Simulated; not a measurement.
# Amorphous Ge₂Sb₂Te₅ with 16 at. % N: density of states by PBE and r²SCAN

Amorphous Ge₂Sb₂Te₅ with 16 at. % N. The cell has 86 atoms. It was melted and quenched with a machine-learned potential, then relaxed with PBE. The same atoms were then run with PBE and r²SCAN, each at the Γ point alone. Each curve has its zero at its own highest filled level.

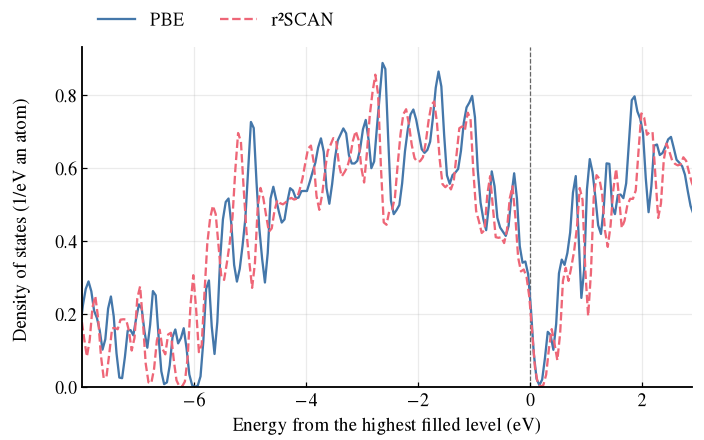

| functional | gap (eV) |
| --- | --- |
| PBE | 0.34 |
| r²SCAN | 0.39 |

From PBE to r²SCAN the gap grows by 0.05 eV, from 0.34 to 0.39 eV. Spin–orbit coupling is left out.

Values given without a source come from calculations.

Run times and hardware (SCF and DOS, Ge8Sb8Te20N7, 86 atoms, k-mesh 1×1×1), all on 4 threads of Arm Neoverse V1, shared host:

| level | cutoff | wall time |
| --- | --- | --- |
| PBE+D3(BJ) | 420 eV | 64 s |
| r2SCAN+D3(BJ) | 500 eV | 2.8 min |
